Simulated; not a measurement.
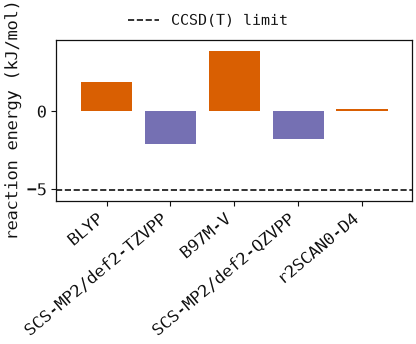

Electronic reaction energy of CH₆AlBO (OC[BH][AlH2]) + GeH₄ ([GeH4]) → AlBGeH₆ ([AlH2][BH][GeH3]) + CH₄O (CO) (SMILES in brackets) at several levels (functionals in def2-TZVPP unless a basis is named), isolated molecules at PBE0-D4 triple-zeta geometries, minima by their frequencies, no zero-point or thermal terms. The line is frozen-core CCSD(T) at the basis limit (MP2 extrapolated from triple and quadruple zeta, plus CCSD(T) less MP2 in a smaller set). No dispersion term is added to BLYP. The distance of SCS-MP2/def2-TZVPP and SCS-MP2/def2-QZVPP to the limit includes basis error.

> What do zero-point energy and temperature add?

Zero-point change 8.8 kJ/mol; at 298.15 K and 1 bar the CCSD(T) limit plus thermal terms gives an enthalpy of reaction of 4.1 and a free energy of −5.6 kJ/mol (harmonic PBE0-D4 modes, ideal gas).

> Which level comes closest to the line (CCSD(T) limit), and which misses most?

Closest SCS-MP2/def2-TZVPP (−2.1 kJ/mol), against −5.1 kJ/mol; farthest B97M-V (3.9 kJ/mol).

Note: no scalar relativity up to krypton; outer-core shells are correlated without core-valence functions, which makes the correlated values less sure; one conformer of each flexible molecule.
